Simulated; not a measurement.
## What NaTaS3 (model cell, started as cubic perovskite with Ta in the octahedra) distorts into

Which phase does NaTaS3 (model cell, started as cubic perovskite with Ta in the octahedra) fall into along its unstable mode, and how much energy does it gain?

Main program and level: unnamed code; DFT PBE, scalar-relativistic, plane waves, PAW; PAW set soft_1.

The structure was built from a prototype and need not be the compound's stable phase.

### Step 1. Starting point

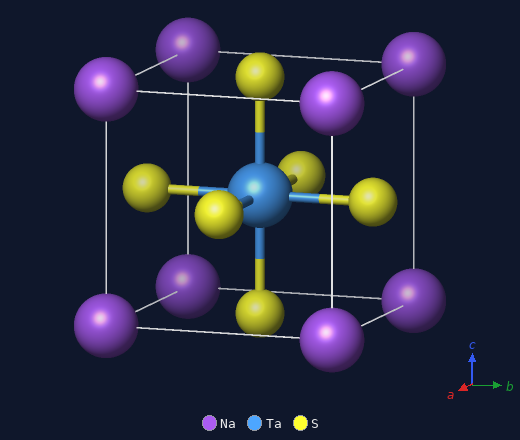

Start, viewed slightly off an axis; sodium purple, tantalum blue, sulfur yellow. Some periodic images of atoms are drawn too.

Structure file:

```cif
data_structure
_symmetry_space_group_name_H-M 'Pm-3m'
_symmetry_Int_Tables_number 221
_cell_length_a 4.8342
_cell_length_b 4.8342
_cell_length_c 4.8342
_cell_angle_alpha 90.000
_cell_angle_beta 90.000
_cell_angle_gamma 90.000
_cell_volume 112.97
loop_
_atom_site_label
_atom_site_type_symbol
_atom_site_symmetry_multiplicity
_atom_site_Wyckoff_symbol
_atom_site_fract_x
_atom_site_fract_y
_atom_site_fract_z
_atom_site_occupancy
Na1 Na 1 a 0.00000 0.00000 0.00000 1
Ta1 Ta 1 b 0.50000 0.50000 0.50000 1
S1 S 3 c 0.50000 0.50000 0.00000 1
```

### Step 2. Response at finite wavevector

The cell comes from relaxations at this level that are not shown. Stability and thermal properties need the whole zone. Linear response on a 2×2×2 q mesh gives force constants as far as a supercell of that size would.

input.yaml reads:

```yaml
crystal:
  lattice:
    - [4.8341712185, 0.0, 0.0]
    - [0.0, 4.8341712185, 0.0]
    - [0.0, 0.0, 4.8341712185]
  atoms:
    - { symbol: Na, position: [0.0, 0.0, 0.0] }
    - { symbol: Ta, position: [0.5, 0.5, 0.5] }
    - { symbol: S, position: [0.5, 0.5, 0.0] }
    - { symbol: S, position: [0.5, 0.0, 0.5] }
    - { symbol: S, position: [0.0, 0.5, 0.5] }
kpoints:
  mp_grid: { grid: [8, 8, 8] }
hamiltonian:
  xc: pbe
  pseudopotentials: { kind: paw, paw: { folder: soft_1 } }
scf:
  occupations: { method: methfessel_paxton, width: 0.2 }
output:
  eigenvalues: true
phonons:
  method: dfpt
  qmesh: [2, 2, 2]
  temperatures: { t_max: 1000, t_step: 50 }
  qpath:
    path:
      - [[0.0, 0.0, 0.0], [0.0, 0.5, 0.0], [0.5, 0.5, 0.0], [0.0, 0.0, 0.0], [0.5, 0.5, 0.5], [0.0, 0.5, 0.0]]
      - [[0.5, 0.5, 0.5], [0.5, 0.5, 0.0]]
    npoints: 10
```

Launch:

```bash
dft run input.yaml --threads 4 --pin off --max-ram 16384MiB --backend cpu --events-out ev --progress --plain --runs-dir out
```

Numbers of over 12 decimals in the logs are rounded to 6 here.

Log:

```text
Engine: dft, aarch64-unknown-linux-gnu
Pseudopotentials: kind: paw
Pseudopotential: Na, paw, valence charge 9, recommended cutoff 420 eV (normal), soft_1/Na.paw
Pseudopotential: Ta, paw, valence charge 13, recommended cutoff 420 eV (normal), soft_1/Ta.paw
Pseudopotential: S, paw, valence charge 6, recommended cutoff 420 eV (normal), soft_1/S.paw
Functional definition: PBE
  parameter kappa = 0.804
  parameter beta = 0.066725
  exchange = pbe_x(kappa = kappa, mu = beta*pi^2/3)
  correlation = pbe_c(beta = beta)
Crystal: 5 atoms, lattice volume = 112.971 Å³
Basis set: ecut = 420 eV, 2205 PW (Γ), exchange–correlation on 72×72×72 points (8 copies of the dense FFT grid, shifted against one another)
Bands: 25, of which v1, the nominal top of the filled ones, is band 20 counted from 1 (19 counted from 0)
Symmetry: 48 space group operations
k-points: 35 of 512
Non-local potential: Na, projectors of the file, l = 0: 3, l = 1: 2, l = 2: 1
Non-local potential: Ta, projectors of the file, l = 0: 3, l = 1: 2, l = 2: 2, l = 3: 1
Non-local potential: S, projectors of the file, l = 0: 2, l = 1: 2, l = 2: 1
PAW form: soft (Blöchl's): semilocal exchange-correlation on the pseudo side does not see the compensation charge
PAW one-centre angular grid: Na, 110 points (default); XC on 64 Gauss nodes
PAW one-centre angular grid: Ta, 590 points (default); XC on 64 Gauss nodes
PAW one-centre angular grid: S, 110 points (default); XC on 64 Gauss nodes
Initial density: superposition of atomic densities (chi_scale 0.1, normalization cell, long waves kept (reshape's long-wave potential 0.00 eV rms))
Initial wavefunctions: pseudopotential atomic-orbital guess
Functional: x = pbe(κ = 0.804, μ = 0.219515), c = pbe(β = 0.066725)
SCF iter   1: F=—  HF=-14130.505119 eV  |F-HF|=—  |Δ(HF+E_count)|=         —  Δρ=3.73e-2  dr2=1.08e0  ethr=3.10e-3  ⟨swp⟩=6.2  Hψ=4262  notcnv=0
preconditioner: auto → Kerker (q_TF=auto, 2.295 Å⁻¹)  [metal: Δε(μ)=0.115 eV  Ē_g=7.823 eV  σ=0.200 eV  W_gap=0.46  n_scr=26 (ndim 8)  ℏωp=17.1 eV  f_vac=0.000  D(μ)=1.11/eV (n_scr^D=6)]
SCF iter   2: F=—  HF=-14130.195179 eV  |F-HF|=—  |Δ(HF+E_count)|=   3.10e-1  S|Δr|=    0.00e0  Δρ=1.90e-2  dr2=3.47e-1  ethr=2.71e-3  ⟨swp⟩=2.0  Hψ=1536  notcnv=0  defer=11
SCF iter   3: F=—  HF=-14130.122754 eV  |F-HF|=—  |Δ(HF+E_count)|=   7.24e-2  S|Δr|=    0.00e0  Δρ=4.85e-3  dr2=3.42e-2  ethr=8.67e-4  ⟨swp⟩=2.0  Hψ=1202  notcnv=0  defer=11
SCF iter   4: F=—  HF=-14130.127706 eV  |F-HF|=—  |Δ(HF+E_count)|=   4.95e-3  S|Δr|=    0.00e0  Δρ=1.45e-3  dr2=2.61e-3  ethr=8.56e-5  ⟨swp⟩=2.1  Hψ=1323  notcnv=0  defer=11
SCF iter   5: F=—  HF=-14130.130388 eV  |F-HF|=—  |Δ(HF+E_count)|=   2.68e-3  S|Δr|=    0.00e0  Δρ=3.57e-4  dr2=4.96e-4  ethr=6.53e-6  ⟨swp⟩=2.1  Hψ=1162  notcnv=0  defer=11
SCF iter   6: F=—  HF=-14130.130582 eV  |F-HF|=—  |Δ(HF+E_count)|=   1.94e-4  S|Δr|=    0.00e0  Δρ=1.38e-4  dr2=5.36e-5  ethr=1.24e-6  ⟨swp⟩=2.1  Hψ=1180  notcnv=0  defer=11
SCF iter   7: F=—  HF=-14130.130588 eV  |F-HF|=—  |Δ(HF+E_count)|=   6.01e-6  S|Δr|=    0.00e0  Δρ=6.02e-5  dr2=1.11e-5  ethr=1.34e-7  ⟨swp⟩=2.6  Hψ=1419  notcnv=0  defer=11
SCF iter   8: F=—  HF=-14130.130585 eV  |F-HF|=—  |Δ(HF+E_count)|=   3.25e-6  S|Δr|=    0.00e0  Δρ=1.43e-5  dr2=4.93e-7  ethr=2.77e-8  ⟨swp⟩=2.1  Hψ=1175  notcnv=0  defer=11
SCF iter   9: F=—  HF=-14130.130584 eV  |F-HF|=—  |Δ(HF+E_count)|=   4.51e-7  S|Δr|=    0.00e0  Δρ=4.53e-6  dr2=3.68e-8  ethr=1.23e-9  ⟨swp⟩=2.3  Hψ=1363  notcnv=0  defer=18
SCF iter  10: F=—  HF=-14130.130585 eV  |F-HF|=—  |Δ(HF+E_count)|=   6.46e-8  S|Δr|=    0.00e0  Δρ=1.05e-6  dr2=1.52e-9  ethr=9.21e-11  ⟨swp⟩=2.1  Hψ=1286  notcnv=0  defer=18
SCF iter  11: F=—  HF=-14130.130585 eV  |F-HF|=—  |Δ(HF+E_count)|=   2.80e-9  S|Δr|=    0.00e0  Δρ=1.45e-7  dr2=2.15e-11  ethr=3.80e-12  ⟨swp⟩=2.0  Hψ=1256  notcnv=0  defer=18
SCF iter  12: F=-14130.130585 eV  HF=-14130.130585 eV  |F-HF|=9.09e-12  |Δ(HF+E_count)|=  4.55e-11  S|Δr|=    0.00e0  Δρ=3.93e-8  dr2=1.36e-12  ethr=1.00e-12  ⟨swp⟩=10.8  Hψ=4685  notcnv=0
the search or the solves at the SCF's close seem to have found levels that the self-consistency loop had missed (the run counts 1). By its estimate they hold under 1e-12 electrons; where the run keeps them, the occupations were computed again with them
SCF 1 converged in 12 iterations: F = -14130.130585 eV  dr2 = 1.36e-12
  greatest PAW one-centre occupation: 0.999 electrons in one spin orbital (limit 2), on the Na atom at site 0 (counted from 0), in its partial waves of l = 0
Initial density: read from a saved state, or passed on in memory by an earlier SCF of this step, an earlier step, the calling program or the single point that the run made first
iter 1 solved again at ethr=1.78e-6 eV; its pass at ethr=3.10e-3 eV (dr2=7.12e-4 eV) is discarded
SCF iter   1: F=—  HF=-14130.130586 eV  |F-HF|=—  |Δ(HF+E_count)|=         —  Δρ=1.39e-6  dr2=1.59e-9  ethr=1.78e-6  ⟨swp⟩=3.1  Hψ=6642  notcnv=0
eigensolver tolerance schedule: the retry pair's looser diagonalisation over-reported the residual by 449049.79 of it (diagonalisation noise at an unbounded share of the residual, at the tolerance the schedule requests for it); recorded, not acted on — ethr = c·dr2/N_el stays at c = 1.0e-1
preconditioner: auto → LDOS  [metal: Δε(μ)=0.118 eV  Ē_g=7.767 eV  σ=0.200 eV  W_gap=0.47  n_scr=26 (ndim 8)  ℏωp=17.1 eV  f_vac=0.030  D(μ)=1.23/eV (n_scr^D=6)  β→1.0]
SCF iter   2: F=—  HF=-14130.130585 eV  |F-HF|=—  |Δ(HF+E_count)|=   1.80e-6  S|Δr|=    0.00e0  Δρ=1.80e-6  dr2=4.62e-9  ethr=3.97e-12  ⟨swp⟩=5.1  Hψ=2895  notcnv=0
SCF iter   3: F=—  HF=-14130.130585 eV  |F-HF|=—  |Δ(HF+E_count)|=   1.06e-9  S|Δr|=    0.00e0  Δρ=9.10e-7  dr2=8.35e-10  ethr=3.97e-12  ⟨swp⟩=2.0  Hψ=1531  notcnv=0
SCF iter   4: F=—  HF=-14130.130585 eV  |F-HF|=—  |Δ(HF+E_count)|=  7.82e-11  S|Δr|=    0.00e0  Δρ=6.07e-7  dr2=3.11e-10  ethr=2.09e-12  ⟨swp⟩=1.9  Hψ=916  notcnv=0
SCF iter   5: F=—  HF=-14130.130585 eV  |F-HF|=—  |Δ(HF+E_count)|=  3.46e-11  S|Δr|=    0.00e0  Δρ=3.99e-7  dr2=1.30e-10  ethr=1.00e-12  ⟨swp⟩=1.0  Hψ=875  notcnv=0
SCF iter   6: F=—  HF=-14130.130585 eV  |F-HF|=—  |Δ(HF+E_count)|=  9.09e-12  S|Δr|=    0.00e0  Δρ=2.53e-7  dr2=5.27e-11  ethr=1.00e-12  ⟨swp⟩=1.0  Hψ=875  notcnv=0
SCF iter   7: F=-14130.130585 eV  HF=-14130.130585 eV  |F-HF|=5.46e-12  |Δ(HF+E_count)|=  7.28e-12  S|Δr|=    0.00e0  Δρ=9.97e-8  dr2=8.11e-12  ethr=1.00e-12  ⟨swp⟩=2.1  Hψ=2149  notcnv=0
SCF 2 converged in 7 iterations: F = -14130.130585 eV  dr2 = 8.11e-12
phonons: the bands overlap, so this run is a metal and interpolates without the dipole-dipole term. If the crystal is really an insulator or semiconductor, its LO-TO splitting is missing
NSCF: frozen V_eff on 35 k-points
WARN: eigensolver did not converge in 13 slots of this pass, the one above among them; of largest residual over every band (k=11): 1 band(s) unlocked (lowest unlocked band 24, counted from 0; max residual 1.28e-3 eV among the unlocked bands, 1.28e-3 eV over every band); of lowest unlocked band (k=0): band 24
NSCF: frozen V_eff on 125 k-points
DFPT response loops at q = (0, 0, 0) (fractional): preconditioner auto → Kerker (q_TF=auto, 2.295 Å⁻¹) (partly filled bands, converged f_vac=0.030); β = 1.00, the filter's whole step (`scf.mixing.beta` (0.50) is not read by the response loops under this deck's `scf.mixing.preconditioner`; to damp them name `kerker` or `kerker_dos`, under which they read `scf.mixing.beta`, and type it under 1.00, their step now; both keys bind the ground state too); Broyden in place of MSR1
NSCF: frozen V_eff on 250 k-points
DFPT response loops at q = (0, 0, -0.5) (fractional): mixed as the last ones told, above
NSCF: frozen V_eff on 250 k-points
DFPT response loops at q = (0, -0.5, -0.5) (fractional): mixed as the last ones told, above
NSCF: frozen V_eff on 250 k-points
DFPT response loops at q = (-0.5, -0.5, -0.5) (fractional): mixed as the last ones told, above
SCF converged after 12 iterations
Stability not checked: this state was not tested for a lower state beside it, because cold or Methfessel-Paxton smearing, or corrected tetrahedra, fill the levels in a way that the test cannot read (fill_not_monotonic; see scf.lower_state_search)
Free energy (F): -14130.130585 eV
Harris-Foulkes:  -14130.130585 eV  (|F-HF|=9.09e-12)
Internal energy: -14130.136879 eV  (E = F + TS)
E sigma→0 (E₀):  -14130.132158 eV
Entropy (-TS):   0.006294 eV (1.259 meV/atom)
Fermi energy:    6.270319 eV
Step filling:    the computed levels leave a gap of 0.1177 eV = 0.6 smearing widths at the electron count; against every level under it full and every level over it empty, smearing changes F+E_penalty+E_count by +4.331 meV and its σ→0 estimate by +2.758 meV
--- Per-component energies (eV) ---
  E_band       = -476.856021
  E_kinetic    = 819.975954
  E_local      = -2982.133698  (includes V_loc(G=0)·N_el)
  E_nonlocal   = 370.341429
  E_hartree    = 1036.664397
  E_xc         = -624.027525
  E_vxc        = -527.962945  (∫ρ·V_xc dr)
  E_paw        = -10423.290732  (= ΣΔE_a)
  E_vpaw       = -230.405653  (= ΣTr[D̂ρ^β])
  E_aug_tail   = 0.000102  (compensation charges beyond the density's cutoff)
  E_ewald      = -2327.666806
  E_smearing   = 0.006294  (= −TS)
  E_closure    = 0.000000  (closes the sum)
  Σ components = -14130.130585   (vs F -14130.130585, Δ=0.00e0)
--- Band table (eV; the first three rows and the last of 35) ---
  k-point 0: bands = [... 16 lower, 5.0101, 5.5563, 5.5563, 5.5563, 5.6902, 5.6902, 5.6902, 8.1632, ... 1 higher]
  k-point 1: bands = [... 16 lower, 4.9384, 5.0039, 5.3839, 5.3839, 5.6982, 6.4487, 6.4487, 8.1700, ... 1 higher]
  k-point 2: bands = [... 16 lower, 4.2261, 4.7758, 5.3758, 5.3758, 5.7177, 7.4008, 7.4008, 8.1841, ... 1 higher]
  k-point 34: bands = [... 16 lower, 1.6717, 6.3422, 6.3422, 6.3422, 9.0123, 9.0429, 9.0429, 9.0429, ... 1 higher]
--- Phonons (Γ-DFPT): 4 representative perturbations + reference (Σ response iterations 12) ---
  ASR residual: 2.310e-5 → 0.000e0 eV/Å²; symmetrization residual: 6.220e-6 eV/Å²
  ASR residual per site (eV/Å²): 1.68e-5 1.39e-5 2.31e-5 2.31e-5 2.31e-5
  Γ frequencies (cm⁻¹): -41.34 -41.34 -41.34 -31.79 -31.79 -31.79 0.00 0.00 0.00 91.24 91.24 91.24 330.66 330.66 330.66
--- Phonons (arbitrary-q DFPT): 4 irreducible q on the 2×2×2 mesh ---
  q = [0.0000, 0.0000, 0.0000] (star 1, of the zone-centre solve; hermiticity 1.22e-6, symmetrization 3.36e-13): -41.34 -41.34 -41.34 -31.79 -31.79 -31.79 0.00 0.00 0.00 91.24 91.24 91.24 330.66 330.66 330.66
  q = [0.0000, 0.0000, -0.5000] (star 3, 9 solved perturbations in 975 linear systems a pass and spin channel, the states on 125 of 512 k-point pairs; hermiticity 5.06e-7, symmetrization 5.37e-13): -33.47 -33.47 -29.49 -29.49 42.72 65.09 65.09 117.27 123.83 141.25 141.25 193.97 324.90 324.90 432.52
  q = [0.0000, -0.5000, -0.5000] (star 3, 9 solved perturbations in 975 linear systems a pass and spin channel, the states on 125 of 512 k-point pairs; hermiticity 5.93e-7, symmetrization 5.70e-14): -108.35 -36.93 -25.89 -22.18 -22.18 123.50 123.50 139.10 139.10 175.87 182.63 182.63 208.09 318.98 467.47
  q = [-0.5000, -0.5000, -0.5000] (star 1, 4 solved perturbations in 350 linear systems a pass and spin channel, the states on 125 of 512 k-point pairs; hermiticity 6.42e-7, symmetrization 1.63e-13): -142.96 -142.96 -108.60 -108.60 -108.60 -19.21 -19.21 -19.21 166.54 166.54 166.54 205.01 205.01 205.01 493.02
  sum rule: each row above includes the acoustic sum rule's correction from the zone centre's row sums; it moved no ω² by more than (0.45 cm⁻¹)²
  mesh force constants: q→R imaginary residual 2.89e-18; ASR residual 2.310e-5 → 0.000e0 eV/Å²; symmetrization residual 1.243e-14 eV/Å²
  interpolated dispersion: 62 rows × 15 modes
  density of states and harmonic sums: on the 14×14×14 q-mesh, interpolated from the force constants of a 2×2×2 supercell (no non-analytic term)
  largest difference from the sums on the solved wave vectors: F 3.50e-1 eV, S 4.69e-4 and C_V 1.21e-4 eV/K
  zero-point energy: 0.118427 eV/cell   skipped modes (ω ≤ 0): 528, of them read as no rigid motion or as one in doubt: 525 (4.121e0 modes/cell left out, lowest -142.96 cm⁻¹)   left out of the sums: 2.75e-1 of the cell's modes: C_V's classical limit lies that fraction below 3 k_B per atom; for a crystal, a wire or a layer, F and S can be off by more, and a phonons.interpolated_qmesh denser along its periods is the remedy for the sampling
```

Elapsed: 3.6 min, on 4 threads of Arm Neoverse V1, shared host; peak memory 1.1 GiB.

Numbers from this step:

```
volume per atom                                         : 22.59 Å³
gap on the k-mesh                                       : 0 eV
sum-rule residual before enforcement                    : 2.31e-5 eV/Å²
lowest frequency on the path                            : -143.0 cm⁻¹
point group                                             : m-3m
highest frequency on the path or at a solved wavevector : 493.0 cm⁻¹
highest optical mode at the zone centre (no LO-TO term) : 330.7 cm⁻¹
lowest optical zone-centre mode                         : -41.34 cm⁻¹
lowest mode on the q mesh (acoustic modes at Γ apart)   : -143.0 cm⁻¹
```

Frequencies (cm⁻¹) solved at each irreducible wavevector; negative means imaginary. Frequencies by wavevector, by row:

```tsv
q in reciprocal lattice units	star	mode 1	mode 2	mode 3	mode 4	mode 13	mode 14	mode 15
0 0 0	1	-41.3	-41.3	-41.3	-31.8	330.7	330.7	330.7
0 0 -0.5	3	-33.5	-33.5	-29.5	-29.5	324.9	324.9	432.5
0 -0.5 -0.5	3	-108.3	-36.9	-25.9	-22.2	208.1	319	467.5
-0.5 -0.5 -0.5	1	-143	-143	-108.6	-108.6	205	205	493
```

Interpolated from a 2×2×2 q mesh. The phonon branches at the labelled points (cm⁻¹):

```tsv
point	branch 1	branch 2	branch 3	branch 4	branch 12	branch 13	branch 14	branch 15
Γ	-41	-41	-41	-32	91	331	331	331
X	-34	-34	-30	-30	194	325	325	432
M	-108	-37	-26	-22	183	208	319	468
Γ	-41	-41	-41	-32	91	331	331	331
R	-143	-143	-109	-109	205	205	205	493
X	-34	-34	-30	-30	194	325	325	432
jump to R	-143	-143	-109	-109	205	205	205	493
M	-108	-37	-26	-22	183	208	319	468
```

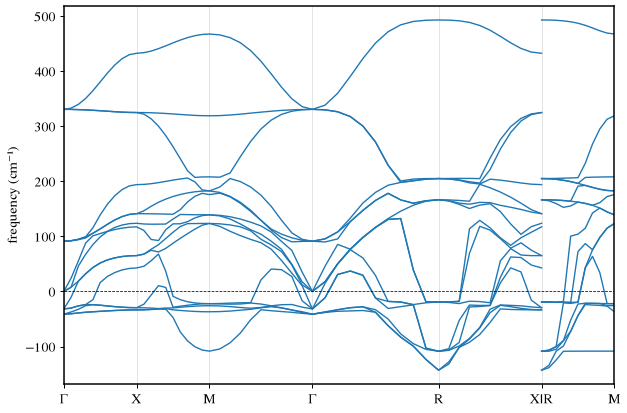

Phonon branches along the path.

Symmetry leaves 4 wavevectors to solve. The lowest mode among them, the acoustic zeros apart, lies at q = (-0.5, -0.5, -0.5) and is imaginary, 143.0i cm⁻¹, so the energy falls along it.

### Step 3. The mode frozen in, largest atomic shift 0 Å

The mode followed lies at q = (-0.5, -0.5, -0.5) with frequency 108.6i cm⁻¹ and is 3-fold degenerate, one of the unstable modes though not the softest. At small amplitude the distorted cell has space group no. 167 by a symmetry search on the positions. The undistorted cell that holds it gives the zero of energy on the same k mesh.

System of this step: NaTaS3 (model cell, started as cubic perovskite with Ta in the octahedra). Symmetry: Pm-3m, No. 221, cubic system. The conventional cell has a = 4.834 Å, b = 4.834 Å, c = 4.834 Å, α = 90.00°, β = 90.00°, γ = 90.00°. Nearest to Na lie 12 S at 3.42 Å. Nearest to Ta lie 6 S at 2.42 Å. S has 2 Ta at 2.42 Å and 4 Na at 3.42 Å nearest. Farther neighbours and most contacts between anions are not listed.

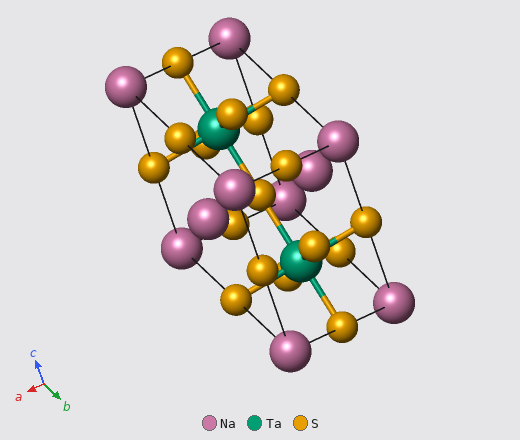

The cell of this step (sodium pink, tantalum teal, sulfur orange). Some periodic images of atoms are drawn too.

input.yaml, the sections that differ from step 2:

```yaml
crystal:
  lattice:
    - [4.8341712185, 4.8341712185, 0.0]
    - [4.8341712185, 0.0, 4.8341712185]
    - [4.8341712185, 0.0, -4.8341712185]
  atoms:
    - { symbol: Na, position: [0.0, 0.0, 0.0] }
    - { symbol: Na, position: [0.0, 0.5, 0.5] }
    - { symbol: Ta, position: [0.5, 0.25, 0.75] }
    - { symbol: Ta, position: [0.5, 0.75, 0.25] }
    - { symbol: S, position: [0.5, 0.0, 0.0] }
    - { symbol: S, position: [0.5, 0.5, 0.5] }
    - { symbol: S, position: [0.0, 0.5, 0.0] }
    - { symbol: S, position: [0.0, 0.0, 0.5] }
    - { symbol: S, position: [0.5, 0.0, 0.5] }
    - { symbol: S, position: [0.5, 0.5, 0.0] }
output:
  forces: true
  stress: true
  eigenvalues: true
# kpoints, hamiltonian, scf: as in step 2
# phonons: removed
```

Log:

```text
[...]
Crystal: 10 atoms, lattice volume = 225.942 Å³
Basis set: ecut = 420 eV, 4477 PW (Γ), exchange–correlation on 96×96×96 points (8 copies of the dense FFT grid, shifted against one another)
Bands: 50, of which v1, the nominal top of the filled ones, is band 40 counted from 1 (39 counted from 0)
Symmetry: 96 space group operations
[...]
k-points: 29 of 512
[...]
k-point 0: bands = [... 36 lower, 5.5507, 5.7241, 5.7241, 5.7241, 6.3279, 6.3279, 6.3279, 8.1995, ... 6 higher]
  k-point 1: bands = [... 36 lower, 5.3628, 6.1478, 6.1543, 6.1543, 6.2148, 6.2148, 6.2623, 8.4692, ... 6 higher]
  k-point 2: bands = [... 36 lower, 5.1689, 5.9272, 5.9272, 6.0848, 6.5826, 6.7411, 6.7411, 8.4640, ... 6 higher]
  k-point 28: bands = [... 36 lower, 4.5295, 4.5295, 5.5577, 5.5577, 7.4488, 7.4488, 8.5815, 8.5815, ... 6 higher]
[key lines of the parts left out:]
SCF converged after 9 iterations
Free energy (F): -28260.253658 eV
Fermi energy:    6.213875 eV
P = ⅓ Tr σ = -0.0812 GPa (-0.812 kbar)
```

It took 5.5 s on 4 threads; peak memory 0.71 GiB; 21 s of CPU time.

Numbers from this step:

```yaml
pressure: -0.08120 GPa
gap_on_the_k_mesh: 0.01873 eV
energy_from_the_undistorted_cell: 0 meV/atom
```

The run ends at a pressure of -0.08 GPa.

(Part 1 of 3 ends here.)

[Logs are printed without paths, hosts, clocks, repeated set-up lines and the standing remarks that a program may print on its own settings, such as how far it seeks lower states.]

[Hosts, paths, dates, database ids (printed as entryN), source tags and the programs' standing remarks are cut or masked in the printed files.]
